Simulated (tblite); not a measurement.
# Frequency calculation of GeCl₄

- system: GeCl₄, SMILES [Cl][Ge]([Cl])([Cl])[Cl]
- method: GFN2-xTB harmonic vibrations, gas phase (tblite 0.8.0)

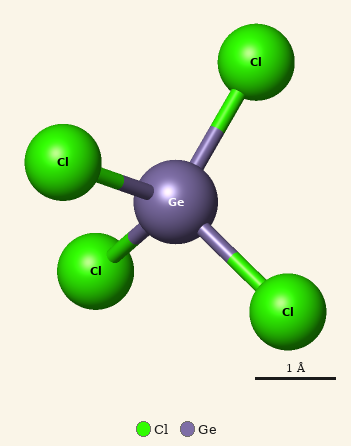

Figure 1. The structure (ball-and-stick view, seen at a tilt). Sticks mark near contacts.

## Summary

| quantity | value |
| --- | --- |
| outcome | converged |
| total energy | −553.0045 eV |
| zero-point energy | 2.8310 kcal/mol |
| hardware | 1 CPU thread, shared host |
| peak memory | 0.19 GiB |

## The input
```
{"job": {"kind": "ir", "xc": "GFN2-xTB", "basis": "xTB"}, "charge": 0, "multiplicity": 1}
Cl    -0.943581    -1.521013    -1.151700
Ge     0.003219     0.001547    -0.007100
Cl     2.081909    -0.422305     0.144911
Cl    -0.271558     1.883699    -0.959179
Cl    -0.852745     0.063778     1.938698
```

The first line tells a small driver script what to run in tblite; the rest is the geometry in Å.

Command:
```bash
OMP_NUM_THREADS=1 python <driver script> task.json out
```

## Log
```
mode    cm-1     km/mol
  1     102.6      0.00
  2     103.1      0.00
  3     135.7     13.08
  4     135.7     13.18
  5     136.0     13.27
  6     310.2      0.00
  7     352.1     44.38
  8     352.2     44.45
  9     352.5     44.51
ZPE 11.844  H(298)-E 34.749  G(298)-E -72.732 kJ/mol  S 360.49 J/(mol K)
```

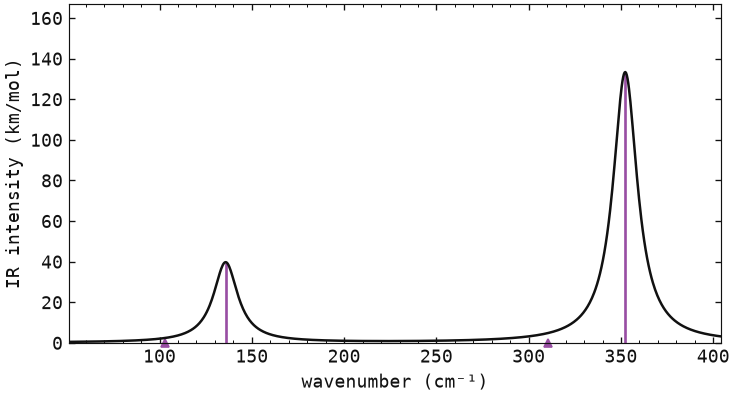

Figure 2. Harmonic infrared spectrum, unscaled: sticks (degenerate modes added up, dark ones marked on the axis) with a Lorentzian envelope of 16 cm⁻¹ full width, scaled to the tallest stick. 9 modes from 103 to 352 cm⁻¹, none imaginary. The strongest line is at 352 cm⁻¹ (133 km/mol). All modes, in cm⁻¹ (km/mol): 103 (0.0), 103 (0.0), 136 (13.1), 136 (13.2), 136 (13.3), 310 (0.0), 352 (44), 352 (44), 352 (45).

The GFN2-xTB harmonic vibrations run behind this (5 atoms in its input) took 0.3 s (wall time) on one thread of Arm Neoverse N1. The machine was shared with other jobs, which can slow a run.
